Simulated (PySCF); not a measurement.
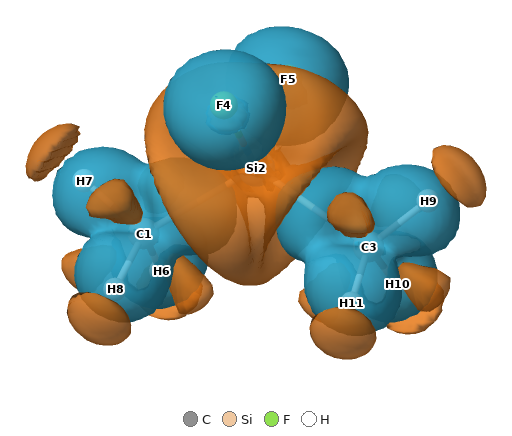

*C₂H₆F₂Si, SMILES `C[Si](C)(F)F`. Deformation density (molecule less spherical, spin-averaged free atoms at the same positions), surfaces at ±0.04 e/Å³; light blue: gain, orange: loss.*

Level of theory: PBE0/def2-TZVP (PySCF), at a geometry from GFN2-xTB. No frequency check shows the geometry to be a minimum.

Input script:

```python
import numpy as np
from pyscf import gto, scf, dft
from pyscf.scf import atom_ks, atom_hf
from scipy.linalg import block_diag

def solve(mol, dm0=None, hcore=None):
    mf = (dft.UKS if mol.spin else dft.RKS)(mol, xc='pbe0')
    mf.grids.level = 3
    mf = mf.density_fit(auxbasis='def2-universal-jkfit')
    mf.conv_tol, mf.max_cycle = 1e-8, 80
    if hcore is not None:
        mf.get_hcore = lambda *args: hcore
    mf.kernel(dm0)
    if not mf.converged:
        mf = mf.newton().run(mf.mo_coeff, mf.mo_occ, max_cycle=30)
    assert mf.converged, 'SCF not converged'
    return mf

mol = gto.M(atom='''
C     -1.60927     0.97465    -0.00231
Si     0.00001    -0.00656    -0.00072
C      1.60952     0.97458     0.00225
F      0.00226    -1.03672    -1.23474
F     -0.00209    -1.03592     1.23597
H     -1.69221     1.61086     0.87368
H     -2.46484     0.30415     0.00170
H     -1.69168     1.60836    -0.87895
H      2.46506     0.30405    -0.00133
H      1.68806     1.61272     0.87847
H      1.69249     1.61022    -0.87416
''', basis='def2-tzvp', charge=0, spin=0, verbose=4)
mf = solve(mol)
mf.analyze()
# spherically averaged free atoms, for the promolecule
atm = atom_ks.get_atm_nrks(mol, xc='pbe0')
pro = block_diag(*[(atm[a[0]][2] * atm[a[0]][3]) @ atm[a[0]][2].T for a in mol._atom])
np.savez('result.npz', e=mf.e_tot, c=mf.mo_coeff, occ=mf.mo_occ, eps=mf.mo_energy, pro=pro, dip=mf.dip_moment(verbose=0), s2=mf.spin_square()[0])
```

Launched as:

```sh
OMP_NUM_THREADS=1 python input.py
```

The run took 29 s on 1 thread of Arm Neoverse V1, on a shared host, peak memory 0.74 GiB.

Partitions, critical points and surface values were worked out afterwards from this run's density.

Describe the bonding that the map shows.

Answer. C3–H9 and C1–H7: +0.68 e/Å³ at the bond critical point (bond length 1.09 Å, Mayer order 0.9). C1–H8: +0.68 e/Å³ at the bond critical point (bond length 1.08 Å, Mayer order 0.9). C1–H6, C3–H11 and C3–H10: +0.67 e/Å³ at the bond critical point (bond length 1.09 Å, Mayer order 0.9). C1–Si2 and Si2–C3: +0.23 e/Å³ at the bond critical point (bond length 1.89 Å, Mayer order 1.0). Si2–F4 and Si2–F5: +0.08 e/Å³ at the bond critical point (bond length 1.61 Å, Mayer order 1.1); up to 0.6 Å beside the axis the gain reaches +0.35 e/Å³. In all, 2.5 electrons gather in the regions of gain relative to the promolecule. A small or negative value marks a very polar bond, one between electron-rich atoms, whose free-atom densities already overlap strongly, a long bond to a heavier atom, or a closed-shell contact such as a hydrogen bond.

Where do the Hirshfeld charges lie?

Answer. The highest Hirshfeld charge is on Si2 (+0.53 e), the lowest on C1 and C3 (−0.21 e).

```json
{"atom": "C1", "charge (e)": "−0.21"}
{"atom": "Si2", "charge (e)": "+0.53"}
{"atom": "C3", "charge (e)": "−0.21"}
{"atom": "F4", "charge (e)": "−0.21"}
{"atom": "F5", "charge (e)": "−0.21"}
{"atom": "H6", "charge (e)": "+0.05"}
{"atom": "H7", "charge (e)": "+0.06"}
{"atom": "H8", "charge (e)": "+0.05"}
{"atom": "H9", "charge (e)": "+0.06"}
{"atom": "H10", "charge (e)": "+0.05"}
{"atom": "H11", "charge (e)": "+0.05"}
```
